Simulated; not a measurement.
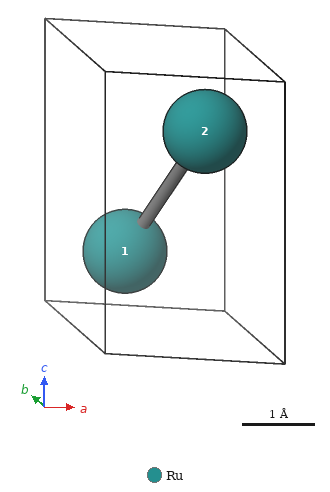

Fig. 1: The structure as given in the input (ball-and-stick view of the cell of the calculation, seen slightly off an axis; atoms are numbered from 1 in the order of the input). An atom can appear more than once, as a periodic image. Near neighbours in the periodic cell (some may lie outside the picture): Ru has 12 Ru at 2.56 to 2.57 Å.

**Geometry relaxation of Ru (part 1 of 2)**

The run: geometry relaxation of Ru (P6₃/mmc, 2 atoms in the cell). Method and program: DFT, PBE, PAW with the program's earlier generated frozen-core files (soft_1), scalar-relativistic, PAW set soft_1, no spin polarisation.

The structure was built on a prototype by a generator; it need not be a known phase. It belongs to a series of runs on one base structure; here: cell and atoms relaxed from a first guess. Figures and captions count atoms from 1; the log counts them from 0 in places.

Input
```yaml
crystal:
  lattice:
    - [2.5740393725, 0.0, 0.0]
    - [-1.2870196862, 2.2291834869, 0.0]
    - [0.0, 0.0, 4.1699437834]
  atoms:
    - { symbol: Ru, position: [0.3333333333, 0.6666666667, 0.25] }
    - { symbol: Ru, position: [0.6666666667, 0.3333333333, 0.75] }
kpoints:
  mp_grid: { grid: [16, 16, 9] }
scf:
  occupations: { method: fermi_dirac, width: 0.05 }
hamiltonian:
  xc: pbe
  pseudopotentials: { kind: paw, paw: { folder: soft_1 } }
output:
  forces: true
  stress: true
  write_density: true
  write_potential: true
  elf: true
  volumetric_format: npy
relax:
  f_tol: 0.005
  max_steps: 80
  cell: {}
```

Command:
```bash
dft run input.yaml --threads 1 --pin off --max-ram 2048MiB --backend cpu --events-out ev --progress --plain --runs-dir out
```

Output
```
Engine: dft, aarch64-unknown-linux-gnu
Pseudopotentials: kind: paw
Pseudopotential: Ru, paw, valence charge 16, recommended cutoff 420 eV (normal), [file]
Functional definition: PBE
  parameter kappa = 0.804
  parameter beta = 0.06672455060314922
  exchange = pbe_x(kappa = kappa, mu = beta*pi^2/3)
  correlation = pbe_c(beta = beta)
Crystal: 2 atoms, lattice volume = 23.927 Å³
Basis set: ecut = 420 eV, 463 PW (Γ), exchange–correlation on 36×36×60 points (8 copies of the dense FFT grid, shifted against one another)
Bands: 20, of which v1, the nominal top of the filled ones, is band 16 counted from 1 (15 counted from 0)
Symmetry: 24 space group operations
Space group: P63/mmc (ITA 194), of the structure as read, at distance tolerance 2.9e-5 Å
k-points: 150 of 2304
Non-local potential: Ru, projectors of the file, l = 0: 3, l = 1: 2, l = 2: 2, l = 3: 1
PAW form: soft (Blöchl's): semilocal exchange-correlation on the pseudo side does not see the compensation charge
PAW one-centre angular grid: Ru, 590 points (default); XC on 64 Gauss nodes
Initial density: superposition of atomic densities (chi_scale 0.1, normalization cell)
Initial wavefunctions: pseudopotential atomic-orbital guess
Functional: x = pbe(κ = 0.804, μ = 0.2195149727645171), c = pbe(β = 0.06672455060314922)
SCF iter   1: F=—  HF=-11757.895984 eV  |F-HF|=—  |Δ(HF+E_count)|=         —  Δρ=1.21e-1  dr2=3.09e0  ethr=3.10e-3  ⟨swp⟩=5.1  Hψ=12149  notcnv=0
preconditioner: auto → none  [metal: Δε(μ)=0.014 eV  Ē_g=7.189 eV  σ=0.050 eV  W_gap=0.07  n_scr=8 (ndim 8)  ℏωp=30.4 eV  f_vac=0.000  D(μ)=0.96/eV (n_scr^D=2)  sad-step TF]
SCF iter   2: F=—  HF=-11757.137795 eV  |F-HF|=—  |Δ(HF+E_count)|=   7.58e-1  Δρ=6.59e-2  dr2=8.91e-1  ethr=3.10e-3  ⟨swp⟩=2.5  Hψ=6059  notcnv=0  defer=9
SCF iter   3: F=—  HF=-11756.852895 eV  |F-HF|=—  |Δ(HF+E_count)|=   2.85e-1  Δρ=3.95e-3  dr2=1.51e-3  ethr=2.78e-3  ⟨swp⟩=2.0  Hψ=4740  notcnv=0  defer=9
SCF iter   4: F=—  HF=-11756.854166 eV  |F-HF|=—  |Δ(HF+E_count)|=   1.27e-3  Δρ=2.92e-4  dr2=5.73e-6  ethr=4.71e-6  ⟨swp⟩=2.3  Hψ=5938  notcnv=0  defer=9
SCF iter   5: F=—  HF=-11756.854171 eV  |F-HF|=—  |Δ(HF+E_count)|=   4.97e-6  Δρ=9.27e-5  dr2=1.50e-6  ethr=1.79e-8  ⟨swp⟩=2.0  Hψ=5410  notcnv=0  defer=9
SCF iter   6: F=-11756.854170 eV  HF=-11756.854170 eV  |F-HF|=1.66e-8  |Δ(HF+E_count)|=   5.02e-7  Δρ=1.34e-5  dr2=2.32e-8  ethr=3.13e-10  ⟨swp⟩=6.2  Hψ=19920  notcnv=0
SCF 1 converged in 6 iterations: F = -11756.854170 eV  dr2 = 2.32e-8
  greatest PAW one-centre occupation: 1.000 electrons in one spin orbital (limit 2), on the Ru atom at site 1 (counted from 0), in its partial waves of l = 0
relax step   1: F+E_penalty+E_count = -11756.85417024 eV  Δ(F+E_penalty+E_count) = +0.000e0 eV  max|allowed force component| = 1.850e-17 eV/Å  Δτ_max = 0.0000 Å  P = +61.267 GPa  Ω = 23.927 Å³  (6 SCF iters, dr2 threshold 1.00e-7 eV, accepted)
Crystal: 2 atoms, lattice volume = 27.170 Å³
Basis set: ecut = 420 eV, 537 PW (Γ), exchange–correlation on 36×36×60 points (8 copies of the dense FFT grid, shifted against one another)
Initial density: handed on by an earlier stage of this run
Initial wavefunctions: those handed on with the density
iter 1 solved again at ethr=3.16e-5 eV; its pass at ethr=3.10e-3 eV (dr2=1.01e-2 eV) is discarded
SCF iter   1: F=—  HF=-11757.458393 eV  |F-HF|=—  |Δ(HF+E_count)|=         —  Δρ=8.44e-3  dr2=9.87e-3  ethr=3.16e-5  ⟨swp⟩=1.0  Hψ=16247  notcnv=0
preconditioner: auto → none  [metal: Δε(μ)=0.006 eV  Ē_g=5.817 eV  σ=0.050 eV  W_gap=0.03  n_scr=8 (ndim 8)  ℏωp=28.5 eV  f_vac=0.000  D(μ)=1.42/eV (n_scr^D=22)]
SCF iter   2: F=—  HF=-11757.459100 eV  |F-HF|=—  |Δ(HF+E_count)|=   7.08e-4  Δρ=4.10e-3  dr2=1.61e-3  ethr=3.08e-5  ⟨swp⟩=2.1  Hψ=4105  notcnv=0
SCF iter   3: F=—  HF=-11757.459718 eV  |F-HF|=—  |Δ(HF+E_count)|=   6.18e-4  Δρ=6.35e-4  dr2=8.49e-5  ethr=5.04e-6  ⟨swp⟩=1.0  Hψ=3000  notcnv=0
SCF iter   4: F=—  HF=-11757.459693 eV  |F-HF|=—  |Δ(HF+E_count)|=   2.51e-5  Δρ=8.89e-5  dr2=3.90e-7  ethr=2.65e-7  ⟨swp⟩=2.3  Hψ=4641  notcnv=0
iter 5 did not close the SCF: its close was put off for the readings that it lacked (scf_convergence_deferred on its scf_iter line)
SCF iter   5: F=-11757.459693 eV  HF=-11757.459693 eV  |F-HF|=1.30e-8  |Δ(HF+E_count)|=   2.76e-7  Δρ=1.12e-5  dr2=1.89e-8  ethr=1.22e-9  ⟨swp⟩=2.7  Hψ=5591  notcnv=0
SCF iter   6: F=-11757.459693 eV  HF=-11757.459693 eV  |F-HF|=1.82e-11  |Δ(HF+E_count)|=   7.79e-9  Δρ=1.24e-6  dr2=1.41e-10  ethr=5.90e-11  ⟨swp⟩=4.8  Hψ=16145  notcnv=0
SCF 2 converged in 6 iterations: F = -11757.459693 eV  dr2 = 1.41e-10
relax step   2: F+E_penalty+E_count = -11757.45969329 eV  Δ(F+E_penalty+E_count) = -6.055e-1 eV  max|allowed force component| = 3.701e-17 eV/Å  Δτ_max = 0.0000 Å  P = +3.870 GPa  Ω = 27.170 Å³  energy of the carried Pulay correction = -6.590e-3 eV  (6 SCF iters, dr2 threshold 2.00e-7 eV, accepted)
Crystal: 2 atoms, lattice volume = 27.418 Å³
iter 1 solved again at ethr=3.93e-7 eV; its pass at ethr=3.10e-3 eV (dr2=1.26e-4 eV) is discarded
SCF iter   1: F=—  HF=-11757.465956 eV  |F-HF|=—  |Δ(HF+E_count)|=         —  Δρ=8.47e-4  dr2=1.35e-4  ethr=3.93e-7  ⟨swp⟩=2.0  Hψ=18048  notcnv=0
preconditioner: auto → none  [metal: Δε(μ)=0.011 eV  Ē_g=5.758 eV  σ=0.050 eV  W_gap=0.05  n_scr=8 (ndim 8)  ℏωp=28.4 eV  f_vac=0.000  D(μ)=1.36/eV (n_scr^D=10)]
SCF iter   2: F=—  HF=-11757.465916 eV  |F-HF|=—  |Δ(HF+E_count)|=   4.02e-5  Δρ=3.76e-4  dr2=1.53e-5  ethr=3.93e-7  ⟨swp⟩=2.0  Hψ=4057  notcnv=0
SCF iter   3: F=—  HF=-11757.465918 eV  |F-HF|=—  |Δ(HF+E_count)|=   1.38e-6  Δρ=8.54e-5  dr2=1.12e-6  ethr=4.77e-8  ⟨swp⟩=1.0  Hψ=3008  notcnv=0
iter 4 did not close the SCF: its close was put off for the readings that it lacked (scf_convergence_deferred on its scf_iter line)
SCF iter   4: F=-11757.465918 eV  HF=-11757.465918 eV  |F-HF|=3.16e-9  |Δ(HF+E_count)|=   7.16e-8  Δρ=1.03e-5  dr2=6.11e-9  ethr=3.48e-9  ⟨swp⟩=2.0  Hψ=4174  notcnv=0
iter 5 did not close the SCF: its close was put off for the readings that it lacked (scf_convergence_deferred on its scf_iter line)
SCF iter   5: F=-11757.465918 eV  HF=-11757.465918 eV  |F-HF|=1.16e-10  |Δ(HF+E_count)|=   3.10e-9  Δρ=1.30e-6  dr2=1.70e-10  ethr=1.91e-11  ⟨swp⟩=2.1  Hψ=5287  notcnv=0
SCF iter   6: F=-11757.465918 eV  HF=-11757.465918 eV  |F-HF|=1.82e-12  |Δ(HF+E_count)|=  4.91e-11  Δρ=7.44e-8  dr2=6.64e-13  ethr=1.00e-12  ⟨swp⟩=3.6  Hψ=14680  notcnv=0
SCF 3 converged in 6 iterations: F = -11757.465918 eV  dr2 = 6.64e-13
relax step   3: F+E_penalty+E_count = -11757.46591770 eV  Δ(F+E_penalty+E_count) = -6.224e-3 eV  max|allowed force component| = 4.742e-17 eV/Å  Δτ_max = 0.0000 Å  P = +0.912 GPa  Ω = 27.418 Å³  energy of the carried Pulay correction = -7.052e-3 eV  (6 SCF iters, dr2 threshold 2.00e-7 eV, accepted)
Crystal: 2 atoms, lattice volume = 27.498 Å³
iter 1 solved again at ethr=1.07e-7 eV; its pass at ethr=3.10e-3 eV (dr2=3.43e-5 eV) is discarded
SCF iter   1: F=—  HF=-11757.466337 eV  |F-HF|=—  |Δ(HF+E_count)|=         —  Δρ=3.04e-4  dr2=1.77e-5  ethr=1.07e-7  ⟨swp⟩=2.8  Hψ=16098  notcnv=0
preconditioner: auto → none  [metal: Δε(μ)=0.018 eV  Ē_g=5.737 eV  σ=0.050 eV  W_gap=0.09  n_scr=8 (ndim 8)  ℏωp=28.3 eV  f_vac=0.000  D(μ)=1.35/eV (n_scr^D=10)]
SCF iter   2: F=—  HF=-11757.466313 eV  |F-HF|=—  |Δ(HF+E_count)|=   2.38e-5  Δρ=1.35e-4  dr2=2.02e-6  ethr=5.52e-8  ⟨swp⟩=2.0  Hψ=4056  notcnv=0
iter 3 did not close the SCF: its close was put off for the readings that it lacked (scf_convergence_deferred on its scf_iter line)
SCF iter   3: F=-11757.466314 eV  HF=-11757.466314 eV  |F-HF|=3.52e-8  |Δ(HF+E_count)|=   1.12e-7  Δρ=3.12e-5  dr2=1.57e-7  ethr=6.30e-9  ⟨swp⟩=1.7  Hψ=4365  notcnv=0
iter 4 did not close the SCF: its close was put off for the readings that it lacked (scf_convergence_deferred on its scf_iter line)
SCF iter   4: F=-11757.466314 eV  HF=-11757.466314 eV  |F-HF|=4.78e-10  |Δ(HF+E_count)|=   4.08e-9  Δρ=4.17e-6  dr2=1.00e-9  ethr=4.91e-10  ⟨swp⟩=2.0  Hψ=4138  notcnv=0
iter 5 did not close the SCF: its close was put off for the readings that it lacked (scf_convergence_deferred on its scf_iter line)
SCF iter   5: F=-11757.466314 eV  HF=-11757.466314 eV  |F-HF|=7.28e-12  |Δ(HF+E_count)|=  5.26e-10  Δρ=3.61e-7  dr2=1.33e-11  ethr=3.13e-12  ⟨swp⟩=2.5  Hψ=4900  notcnv=0
SCF iter   6: F=-11757.466314 eV  HF=-11757.466314 eV  |F-HF|=1.82e-12  |Δ(HF+E_count)|=  1.82e-12  Δρ=7.36e-8  dr2=5.46e-13  ethr=1.00e-12  ⟨swp⟩=4.0  Hψ=12484  notcnv=0
SCF 4 converged in 6 iterations: F = -11757.466314 eV  dr2 = 5.46e-13
relax step   4: F+E_penalty+E_count = -11757.46631361 eV  Δ(F+E_penalty+E_count) = -3.959e-4 eV  max|allowed force component| = 3.932e-17 eV/Å  Δτ_max = 0.0000 Å  P = +0.012 GPa  Ω = 27.498 Å³  energy of the carried Pulay correction = -7.198e-3 eV  (6 SCF iters, dr2 threshold 2.00e-7 eV, accepted)
Crystal: 2 atoms, lattice volume = 27.499 Å³
iter 1 solved again at ethr=3.19e-10 eV; its pass at ethr=3.10e-3 eV (dr2=1.02e-7 eV) is discarded
SCF iter   1: F=—  HF=-11757.466334 eV  |F-HF|=—  |Δ(HF+E_count)|=         —  Δρ=1.26e-5  dr2=2.32e-8  ethr=3.19e-10  ⟨swp⟩=3.4  Hψ=17014  notcnv=0
preconditioner: auto → none  [metal: Δε(μ)=0.017 eV  Ē_g=5.738 eV  σ=0.050 eV  W_gap=0.09  n_scr=8 (ndim 8)  ℏωp=28.3 eV  f_vac=0.000  D(μ)=1.35/eV (n_scr^D=10)]
iter 2 did not close the SCF: its close was put off for the readings that it lacked (scf_convergence_deferred on its scf_iter line)
SCF iter   2: F=-11757.466313 eV  HF=-11757.466313 eV  |F-HF|=2.49e-10  |Δ(HF+E_count)|=   2.09e-5  Δρ=5.87e-6  dr2=3.94e-9  ethr=7.26e-11  ⟨swp⟩=2.4  Hψ=4486  notcnv=0
iter 3 did not close the SCF: its close was put off for the readings that it lacked (scf_convergence_deferred on its scf_iter line)
SCF iter   3: F=-11757.466313 eV  HF=-11757.466313 eV  |F-HF|=8.00e-11  |Δ(HF+E_count)|=  4.67e-10  Δρ=1.05e-6  dr2=1.72e-10  ethr=1.23e-11  ⟨swp⟩=2.1  Hψ=4840  notcnv=0
iter 4 did not close the SCF: its close was put off for the readings that it lacked (scf_convergence_deferred on its scf_iter line)
SCF iter   4: F=-11757.466313 eV  HF=-11757.466313 eV  |F-HF|=0.00e0  |Δ(HF+E_count)|=  1.09e-11  Δρ=2.61e-7  dr2=3.93e-12  ethr=1.00e-12  ⟨swp⟩=2.0  Hψ=4110  notcnv=0
iter 5 did not close the SCF: its close was put off for the readings that it lacked (scf_convergence_deferred on its scf_iter line)
SCF iter   5: F=-11757.466313 eV  HF=-11757.466313 eV  |F-HF|=3.64e-12  |Δ(HF+E_count)|=    0.00e0  Δρ=2.16e-8  dr2=3.92e-14  ethr=1.00e-12  ⟨swp⟩=1.0  Hψ=3000  notcnv=0
SCF iter   6: F=-11757.466313 eV  HF=-11757.466313 eV  |F-HF|=0.00e0  |Δ(HF+E_count)|=  3.64e-12  Δρ=4.54e-9  dr2=1.78e-15  ethr=1.00e-12  ⟨swp⟩=3.0  Hψ=10108  notcnv=0
SCF 5 converged in 6 iterations: F = -11757.466313 eV  dr2 = 1.78e-15
relax step   5: F+E_penalty+E_count = -11757.46631306 eV  Δ(F+E_penalty+E_count) = +5.478e-7 eV  max|allowed force component| = 9.252e-18 eV/Å  Δτ_max = 0.0000 Å  P = +0.002 GPa  Ω = 27.499 Å³  energy of the carried Pulay correction = -7.200e-3 eV  (6 SCF iters, accepted)
Basis set: ecut = 420 eV, 537 PW (Γ), exchange–correlation on 40×40×60 points (8 copies of the dense FFT grid, shifted against one another)
Initial wavefunctions: pseudopotential atomic-orbital guess (no wavefunctions were taken with the density)
iter 1 solved again at ethr=6.28e-8 eV; its pass at ethr=3.10e-3 eV (dr2=2.01e-5 eV) is discarded
SCF iter   1: F=—  HF=-11757.475192 eV  |F-HF|=—  |Δ(HF+E_count)|=         —  Δρ=1.48e-3  dr2=1.63e-5  ethr=6.28e-8  ⟨swp⟩=3.0  Hψ=20089  notcnv=0
preconditioner: auto → none  [metal: Δε(μ)=0.017 eV  Ē_g=5.737 eV  σ=0.050 eV  W_gap=0.08  n_scr=8 (ndim 8)  ℏωp=28.3 eV  f_vac=0.000  D(μ)=1.34/eV (n_scr^D=10)]
SCF iter   2: F=—  HF=-11757.475874 eV  |F-HF|=—  |Δ(HF+E_count)|=   6.82e-4  Δρ=7.38e-4  dr2=4.10e-6  ethr=5.11e-8  ⟨swp⟩=1.0  Hψ=3003  notcnv=0
SCF iter   3: F=—  HF=-11757.476109 eV  |F-HF|=—  |Δ(HF+E_count)|=   2.35e-4  Δρ=1.98e-5  dr2=7.83e-8  ethr=1.28e-8  ⟨swp⟩=1.0  Hψ=3000  notcnv=0
SCF iter   4: F=—  HF=-11757.476108 eV  |F-HF|=—  |Δ(HF+E_count)|=   2.04e-7  Δρ=2.85e-6  dr2=3.52e-10  ethr=2.45e-10  ⟨swp⟩=2.2  Hψ=4951  notcnv=0
SCF iter   5: F=—  HF=-11757.476108 eV  |F-HF|=—  |Δ(HF+E_count)|=   1.69e-9  Δρ=9.29e-7  dr2=3.86e-11  ethr=1.10e-12  ⟨swp⟩=2.4  Hψ=5289  notcnv=0
SCF iter   6: F=-11757.476108 eV  HF=-11757.476108 eV  |F-HF|=0.00e0  |Δ(HF+E_count)|=  1.16e-10  Δρ=7.81e-8  dr2=1.34e-12  ethr=1.00e-12  ⟨swp⟩=5.1  Hψ=12145  notcnv=0
SCF 6 converged in 6 iterations: F = -11757.476108 eV  dr2 = 1.34e-12
relax step   6: F+E_penalty+E_count = -11757.47610839 eV  Δ(F+E_penalty+E_count) = -9.795e-3 eV  max|allowed force component| = 1.850e-17 eV/Å  Δτ_max = 0.0000 Å  P = +0.315 GPa  Ω = 27.499 Å³  stress off target by 4.11e-1 GPa  SCF on the basis re-selected at this cell (its energy is not comparable with the rows above)  (6 SCF iters)
basis re-selected at this cell: Δ(F+E_penalty+E_count) = -9.795e-3 eV, ΔP = +0.313 GPa vs the last step (what re-selecting the basis moved, of the pressure what is left beyond the Pulay correction that the steps carried, after the strain that the cell walked since its last selection, with what the two solves' SCF thresholds leave and, on support functions, any second-order correction that the steps lacked; it is no measure of the basis error at this ecutwfc). The dense FFT grid was sized anew with the basis: this SCF ran on 20×20×30 points, the steps before it on 18×18×30, so part of this shift can come from that change (see relax.cell in the input reference). This SCF's stress stands 4.11e-1 GPa from its target on what of the cell is left free (relax.cell.stress_tol is 5.00e-2 GPa) and its largest allowed force component is 1.85e-17 eV/Å (relax.f_tol is 5.00e-3 eV/Å): not within both, so this SCF does not close the relaxation
Crystal: 2 atoms, lattice volume = 27.527 Å³
iter 1 solved again at ethr=6.54e-9 eV; its pass at ethr=3.10e-3 eV (dr2=2.09e-6 eV) is discarded
SCF iter   1: F=—  HF=-11757.476127 eV  |F-HF|=—  |Δ(HF+E_count)|=         —  Δρ=8.88e-5  dr2=1.66e-6  ethr=6.54e-9  ⟨swp⟩=2.7  Hψ=15905  notcnv=0
preconditioner: auto → none  [metal: Δε(μ)=0.016 eV  Ē_g=5.729 eV  σ=0.050 eV  W_gap=0.08  n_scr=8 (ndim 8)  ℏωp=28.3 eV  f_vac=0.000  D(μ)=1.34/eV (n_scr^D=10)]
iter 2 did not close the SCF: its close was put off for the readings that it lacked (scf_convergence_deferred on its scf_iter line)
SCF iter   2: F=-11757.476105 eV  HF=-11757.476105 eV  |F-HF|=1.26e-8  |Δ(HF+E_count)|=   2.17e-5  Δρ=3.83e-5  dr2=1.56e-7  ethr=5.17e-9  ⟨swp⟩=2.0  Hψ=4142  notcnv=0
iter 3 did not close the SCF: its close was put off for the readings that it lacked (scf_convergence_deferred on its scf_iter line)
SCF iter   3: F=-11757.476105 eV  HF=-11757.476105 eV  |F-HF|=1.06e-9  |Δ(HF+E_count)|=   1.48e-8  Δρ=1.01e-5  dr2=1.49e-8  ethr=4.89e-10  ⟨swp⟩=2.0  Hψ=4045  notcnv=0
iter 4 did not close the SCF: its close was put off for the readings that it lacked (scf_convergence_deferred on its scf_iter line)
SCF iter   4: F=-11757.476105 eV  HF=-11757.476105 eV  |F-HF|=4.91e-11  |Δ(HF+E_count)|=   1.74e-9  Δρ=1.13e-6  dr2=6.96e-11  ethr=4.65e-11  ⟨swp⟩=2.0  Hψ=4194  notcnv=0
iter 5 did not close the SCF: its close was put off for the readings that it lacked (scf_convergence_deferred on its scf_iter line)
SCF iter   5: F=-11757.476105 eV  HF=-11757.476105 eV  |F-HF|=3.64e-12  |Δ(HF+E_count)|=  4.91e-11  Δρ=1.46e-7  dr2=2.17e-12  ethr=1.00e-12  ⟨swp⟩=1.6  Hψ=3582  notcnv=0
SCF iter   6: F=-11757.476105 eV  HF=-11757.476105 eV  |F-HF|=0.00e0  |Δ(HF+E_count)|=  3.64e-12  Δρ=2.52e-8  dr2=5.70e-14  ethr=1.00e-12  ⟨swp⟩=3.6  Hψ=11799  notcnv=0
SCF 7 converged in 6 iterations: F = -11757.476105 eV  dr2 = 5.70e-14
relax step   7: F+E_penalty+E_count = -11757.47610537 eV  Δ(F+E_penalty+E_count) = +3.019e-6 eV  max|allowed force component| = 3.701e-17 eV/Å  Δτ_max = 0.0000 Å  P = +0.008 GPa  Ω = 27.527 Å³  energy of the carried Pulay correction = -4.142e-5 eV  (6 SCF iters, dr2 threshold 2.00e-7 eV, accepted)
iter 1 solved again at ethr=2.21e-8 eV; its pass at ethr=3.10e-3 eV (dr2=7.08e-6 eV) is discarded
SCF iter   1: F=—  HF=-11757.476171 eV  |F-HF|=—  |Δ(HF+E_count)|=         —  Δρ=2.37e-6  dr2=2.76e-10  ethr=2.21e-8  ⟨swp⟩=3.2  Hψ=20979  notcnv=0
eigensolver tolerance schedule: the retry pair's looser diagonalisation over-reported the residual by 25681.73 of it (diagonalisation noise at 0.22 of the residual, at the tolerance the schedule requests for it); recorded, not acted on — ethr = c·dr2/N_el stays at c = 1.0e-1
preconditioner: auto → none  [metal: Δε(μ)=0.016 eV  Ē_g=5.730 eV  σ=0.050 eV  W_gap=0.08  n_scr=8 (ndim 8)  ℏωp=28.3 eV  f_vac=0.000  D(μ)=1.34/eV (n_scr^D=10)]
SCF iter   2: F=—  HF=-11757.476150 eV  |F-HF|=—  |Δ(HF+E_count)|=   2.17e-5  Δρ=1.23e-6  dr2=5.33e-11  ethr=1.00e-12  ⟨swp⟩=3.1  Hψ=7217  notcnv=0
iter 3 did not close the SCF: its close was put off for the readings that it lacked (scf_convergence_deferred on its scf_iter line)
SCF iter   3: F=-11757.476150 eV  HF=-11757.476150 eV  |F-HF|=6.55e-11  |Δ(HF+E_count)|=  1.89e-10  Δρ=6.09e-7  dr2=9.75e-12  ethr=1.00e-12  ⟨swp⟩=1.0  Hψ=3000  notcnv=0
iter 4 did not close the SCF: its close was put off for the readings that it lacked (scf_convergence_deferred on its scf_iter line)
SCF iter   4: F=-11757.476150 eV  HF=-11757.476150 eV  |F-HF|=1.27e-11  |Δ(HF+E_count)|=  5.64e-11  Δρ=2.48e-7  dr2=1.49e-12  ethr=1.00e-12  ⟨swp⟩=1.0  Hψ=3000  notcnv=0
iter 5 did not close the SCF: its close was put off for the readings that it lacked (scf_convergence_deferred on its scf_iter line)
SCF iter   5: F=-11757.476150 eV  HF=-11757.476150 eV  |F-HF|=3.64e-12  |Δ(HF+E_count)|=  9.09e-12  Δρ=6.21e-8  dr2=1.75e-13  ethr=1.00e-12  ⟨swp⟩=1.0  Hψ=3000  notcnv=0
iter 6 did not close the SCF: its close was put off for the readings that it lacked (scf_convergence_deferred on its scf_iter line)
SCF iter   6: F=-11757.476150 eV  HF=-11757.476150 eV  |F-HF|=0.00e0  |Δ(HF+E_count)|=  1.82e-12  Δρ=1.73e-8  dr2=2.89e-14  ethr=1.00e-12  ⟨swp⟩=1.0  Hψ=3000  notcnv=0
SCF iter   7: F=-11757.476150 eV  HF=-11757.476150 eV  |F-HF|=0.00e0  |Δ(HF+E_count)|=  1.82e-12  Δρ=2.73e-9  dr2=7.86e-16  ethr=1.00e-12  ⟨swp⟩=2.5  Hψ=9209  notcnv=0
SCF 8 converged in 7 iterations: F = -11757.476150 eV  dr2 = 7.86e-16
relax step   8: F+E_penalty+E_count = -11757.47614953 eV  Δ(F+E_penalty+E_count) = -4.416e-5 eV  max|allowed force component| = 4.048e-17 eV/Å  Δτ_max = 0.0000 Å  P = +0.009 GPa  Ω = 27.527 Å³  stress off target by 1.18e-2 GPa  SCF on the basis re-selected at this cell (its energy is not comparable with the rows above)  (7 SCF iters)
```

Timing: the run behind this (2 atoms in its input) took 23 s of wall time on one thread of Arm Neoverse V2, with a peak memory of 0.35 GiB. The host was shared, so the time is rough. The program was a development build.
